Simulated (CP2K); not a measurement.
# C2H8FNSi (SMILES CN[SiH](C)F) at PM6

Aim: the energy difference between two shapes of C2H8FNSi at PM6, from 2 runs. 

The results are computed with CP2K 2026.2.

3 further runs of the same task are left out: 1 that didn't finish, 2 set aside as unsound or not needed.

### 1 The structure to begin with

The species is C2H8FNSi (13 atoms), meant as a singlet with charge 0. SMILES: `CN[SiH](C)F`. The coordinates come from a PBE0-D4/def2-TZVP relaxation. This is one conformer, not always the lowest.

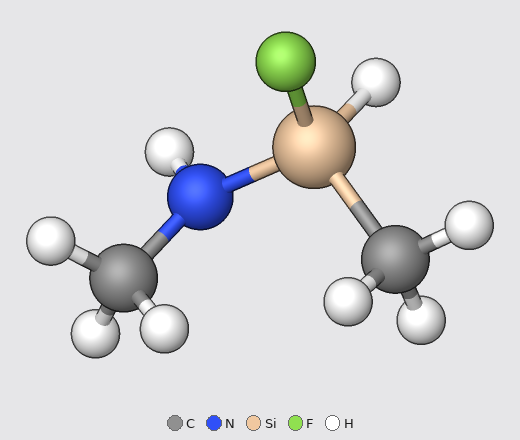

Viewed from a chosen angle; carbon grey, nitrogen blue, silicon light orange, fluorine green, hydrogen white.

### 2 Energy and forces at PM6

The input, calc.inp:

```
&GLOBAL
   PROJECT_NAME calc
   RUN_TYPE ENERGY_FORCE
   PRINT_LEVEL MEDIUM
&END GLOBAL

&FORCE_EVAL
   METHOD Quickstep
   &DFT
      &QS
         METHOD PM6
         EPS_DEFAULT 1.0E-10
         &SE
            &COULOMB
               CUTOFF [angstrom] 50
               RC_RANGE [angstrom] 0
            &END COULOMB
            &EXCHANGE
               CUTOFF [angstrom] 50
               RC_RANGE [angstrom] 0
            &END EXCHANGE
         &END SE
      &END QS
      &POISSON
         PERIODIC NONE
         POISSON_SOLVER ANALYTIC
      &END POISSON
      &SCF
         SCF_GUESS ATOMIC
         EPS_SCF 1.0E-07
         MAX_SCF 100
         ADDED_MOS 2
         &DIAGONALIZATION
            ALGORITHM STANDARD
         &END DIAGONALIZATION
         &MIXING
            METHOD DIRECT_P_MIXING
            ALPHA 0.4
         &END MIXING
      &END SCF
      &PRINT
         &MOMENTS
            PERIODIC F
            REFERENCE COM
            MAX_MOMENT 1
         &END MOMENTS
         &MO ON
            ENERGIES T
            OCCUPATION_NUMBERS T
            NDIGITS 6
            &EACH
               QS_SCF 0
            &END EACH
            ADD_LAST NUMERIC
         &END MO
         &HIRSHFELD OFF
         &END HIRSHFELD
      &END PRINT
   &END DFT
   &SUBSYS
      &CELL
         ABC 14.8 13.1 14
         PERIODIC NONE
      &END CELL
      &COORD
         C      5.761150     6.536250     6.671750
         N      7.002250     6.217250     5.998350
         Si     8.573250     6.530850     6.565250
         C      8.758150     6.071350     8.352050
         F      8.988250     8.084750     6.467350
         H      5.933750     6.614250     7.747050
         H      5.017050     5.748150     6.522850
         H      5.324650     7.485750     6.340750
         H      6.891550     6.050250     5.010850
         H      9.497150     5.811750     5.655150
         H      8.097850     6.665150     8.989150
         H      9.782950     6.256950     8.682250
         H      8.530250     5.015250     8.510550
      &END COORD
   &END SUBSYS
   &PRINT
      &FORCES ON
      &END FORCES
   &END PRINT
&END FORCE_EVAL
```

Started as:

```bash
OMP_NUM_THREADS=1 cp2k.psmp -i calc.inp -o calc.out
```

Standard output:

```text
CP2K| version string:                                       CP2K version 2026.2
[...]
 GLOBAL| Method name                                                        CP2K
[...]
 GLOBAL| Run type                                                   ENERGY_FORCE
[...]
                             - Atoms:                                         13
[...]
                             - Spherical basis functions:                     33
[...]
 Number of electrons:                                                         32
[...]
     1 P_Mix/Diag. 0.40E+00    0.0     0.80077272       -31.6575780000 -3.17E+01
[...]
    18 DIIS/Diag.  0.10E-06    0.0     0.00000008       -39.7116672697 -1.99E-13
  *** SCF run converged in    18 steps ***
  Core-core repulsion energy [eV]:                           2330.77857268351954
  Core Hamiltonian energy [eV]:                             -1774.46696675785142
  Two-electron integral energy [eV]:                        -3273.84205517327837
  Electronic energy [eV]:                                   -3411.38799434449038
  Total energy [eV]:                                        -1080.60942166097107
  Atomic reference energy [eV]:                              1075.23147955436093
  Heat of formation [kcal/mol]:                              -124.01830101261311
[...]
 SE_DIPOLE| Moment [Debye]          2.25824905       1.34110129      -0.13651705
 SE_DIPOLE| Derivative [a.u.]       0.00000000       0.00000000       0.00000000
 ENERGY| Total FORCE_EVAL ( QS ) energy [hartree]            -39.711667269748602
 FORCES| Atomic forces [hartree/bohr]
 FORCES|   Atom     x               y               z               |f|
 FORCES|      1 -1.58592552E-02  2.64125895E-03  7.60103874E-03   1.77839258E-02
 FORCES|      2  1.88015526E-02 -1.94183438E-03 -1.14880927E-02   2.21188919E-02
 FORCES|      3  1.95834705E-02  8.46065653E-04  3.62385266E-03   1.99339021E-02
 FORCES|      4 -1.08567208E-03  4.17709660E-03 -7.67286406E-03   8.80338927E-03
 FORCES|      5 -1.53873837E-03 -7.99741289E-03 -9.63844483E-04   8.20093439E-03
 FORCES|      6 -2.33858501E-03  1.40016999E-03  1.05178942E-02   1.08653373E-02
 FORCES|      7 -5.59480674E-03 -4.60565591E-03 -9.20018401E-04   7.30481777E-03
 FORCES|      8 -2.86339631E-03  4.93092418E-03 -2.18557838E-03   6.10653786E-03
 FORCES|      9 -4.29025242E-03 -2.98336977E-03 -1.04895209E-02   1.17190789E-02
 FORCES|     10 -7.26848849E-03  6.19072370E-03  6.74648611E-03   1.16906398E-02
 FORCES|     11 -2.15003583E-03  1.45053017E-03  3.21614537E-03   4.13161989E-03
 FORCES|     12  5.58729885E-03  4.55481527E-04  1.79289264E-03   5.88556164E-03
 FORCES|     13 -9.83091554E-04 -4.56397782E-03  2.21609275E-04   4.67391413E-03
[...]
```

Wall time 1 s (1 thread of Intel Xeon 6975P-C (Granite Rapids), shared host); peak memory 0.18 GiB.

### 3 The distorted shape at the same level

The input, job.inp:

```
&GLOBAL
  PROJECT_NAME job
  RUN_TYPE ENERGY_FORCE
  PRINT_LEVEL MEDIUM
&END GLOBAL

&FORCE_EVAL
  METHOD QS
  &DFT
    &QS
      METHOD PM6
      EPS_DEFAULT 1.0E-10
      &SE
        &COULOMB
          CUTOFF [angstrom] 50
          RC_RANGE [angstrom] 0
        &END COULOMB
        &EXCHANGE
          CUTOFF [angstrom] 50
          RC_RANGE [angstrom] 0
        &END EXCHANGE
      &END SE
    &END QS
    # isolated system
    &POISSON
      PERIODIC NONE
      POISSON_SOLVER ANALYTIC
    &END POISSON
    &SCF
      SCF_GUESS ATOMIC
      EPS_SCF 1.0E-07
      MAX_SCF 100
      ADDED_MOS 2
      &DIAGONALIZATION
        ALGORITHM STANDARD
      &END DIAGONALIZATION
      &MIXING
        METHOD DIRECT_P_MIXING
        ALPHA 0.4
      &END MIXING
    &END SCF
    &PRINT
      &MOMENTS
        PERIODIC F
        REFERENCE COM
        MAX_MOMENT 1
      &END MOMENTS
      &MO ON
        ENERGIES T
        OCCUPATION_NUMBERS T
        NDIGITS 6
        &EACH
          QS_SCF 0
        &END EACH
        ADD_LAST NUMERIC
      &END MO
      &HIRSHFELD OFF
      &END HIRSHFELD
    &END PRINT
  &END DFT
  &SUBSYS
    &CELL
      ABC 14.8 13.1 14
      PERIODIC NONE
    &END CELL
    &COORD
      C      5.737406     6.531824     6.665520
      N      6.999976     6.220337     6.015724
      Si     8.580198     6.532440     6.616024
      C      8.721100     6.062838     8.356089
      F      8.958968     8.091276     6.447128
      H      5.930895     6.603690     7.730598
      H      5.017592     5.725200     6.522734
      H      5.344610     7.462792     6.364103
      H      6.875280     6.049599     5.012449
      H      9.493776     5.817344     5.665331
      H      8.053058     6.652682     8.987551
      H      9.782408     6.241249     8.724187
      H      8.515194     5.008724     8.524806
    &END COORD
  &END SUBSYS
  &PRINT
    &FORCES ON
    &END FORCES
  &END PRINT
&END FORCE_EVAL
```

Started as:

```bash
OMP_NUM_THREADS=1 cp2k.psmp job.inp > job.out
```

Standard output:

```text
CP2K| version string:                                       CP2K version 2026.2
[...]
 GLOBAL| Method name                                                        CP2K
[...]
 GLOBAL| Run type                                                   ENERGY_FORCE
[...]
                             - Atoms:                                         13
[...]
                             - Spherical basis functions:                     33
[...]
 Number of electrons:                                                         32
[...]
     1 P_Mix/Diag. 0.40E+00    0.0     0.80806917       -31.6607424202 -3.17E+01
[...]
    18 DIIS/Diag.  0.90E-07    0.0     0.00000007       -39.7083918371 -2.13E-13
  *** SCF run converged in    18 steps ***
  Core-core repulsion energy [eV]:                           2332.07762629425497
  Core Hamiltonian energy [eV]:                             -1774.97863901980054
  Two-electron integral energy [eV]:                        -3275.23855976029063
  Electronic energy [eV]:                                   -3412.59791889994585
  Total energy [eV]:                                        -1080.52029260569043
  Atomic reference energy [eV]:                              1075.23147955436093
  Heat of formation [kcal/mol]:                              -121.96293600726010
[...]
 SE_DIPOLE| Moment [Debye]          1.88434472       1.41737476      -0.59712159
 SE_DIPOLE| Derivative [a.u.]       0.00000000       0.00000000       0.00000000
 ENERGY| Total FORCE_EVAL ( QS ) energy [hartree]            -39.708391837093231
 FORCES| Atomic forces [hartree/bohr]
 FORCES|   Atom     x               y               z               |f|
 FORCES|      1  1.31877867E-03 -1.27378991E-02  1.32796062E-02   1.84483384E-02
 FORCES|      2  2.29931006E-02 -4.44736532E-03 -1.86199270E-02   2.99192816E-02
 FORCES|      3  4.15132697E-03  7.53040333E-04 -3.11295365E-02   3.14141470E-02
 FORCES|      4  2.19303476E-02  5.60278779E-03  1.59376884E-02   2.76828700E-02
 FORCES|      5  4.39367384E-04 -8.34290950E-03  3.15067049E-03   8.92882451E-03
 FORCES|      6 -4.77274588E-03  1.16620791E-03  1.73503124E-02   1.80325396E-02
 FORCES|      7 -7.68240652E-03 -4.23552184E-03 -2.20846463E-03   9.04634352E-03
 FORCES|      8 -1.38866093E-02  2.17313065E-02 -9.53788708E-03   2.74965251E-02
 FORCES|      9  1.28126906E-03 -6.76419457E-04 -9.28253028E-04   1.72071130E-03
 FORCES|     10 -8.60880088E-03  7.86300866E-03  1.20626913E-02   1.67763786E-02
 FORCES|     11 -2.32634862E-03  2.00770511E-03  4.73050289E-03   5.64096050E-03
 FORCES|     12 -1.21789855E-02 -1.09816529E-03 -4.05720056E-03   1.28838865E-02
 FORCES|     13 -2.65829356E-03 -7.58577582E-03 -3.02027523E-05   8.03812364E-03
[...]
```

Wall time 0.97 s (1 thread of Intel Xeon 6975P-C (Granite Rapids), shared host); peak memory 0.19 GiB.

### 4 Results

Level: PM6.

| quantity | value |
| --- | --- |
| first shape: total energy | -39.71167 Eh |
| first shape: dipole moment | 2.63 D |
| first shape: HOMO energy | -9.58 eV |
| first shape: LUMO energy | 0.82 eV |
| first shape: HOMO–LUMO gap | 10.41 eV |
| first shape: heat of formation at this unrelaxed shape | -124.0 kcal/mol |
| first shape: largest force on an atom | 1.137 eV/Å |
| distorted shape: total energy | -39.70839 Eh |
| distorted shape: dipole moment | 2.43 D |
| distorted shape: HOMO energy | -9.44 eV |
| distorted shape: LUMO energy | 0.89 eV |
| distorted shape: HOMO–LUMO gap | 10.32 eV |
| distorted shape: heat of formation at this unrelaxed shape | -122.0 kcal/mol |
| distorted shape: largest force on an atom | 1.615 eV/Å |
| energy change with the atoms displaced | 0.089 eV |

**Reading.** With the atoms displaced the energy rises by 0.09 eV (2.1 kcal/mol). The first shape isn't relaxed at this level, so the change isn't measured from a minimum. The largest force (first shape) is 1.14 eV/Å: the shape isn't a stationary point for this species at this level.
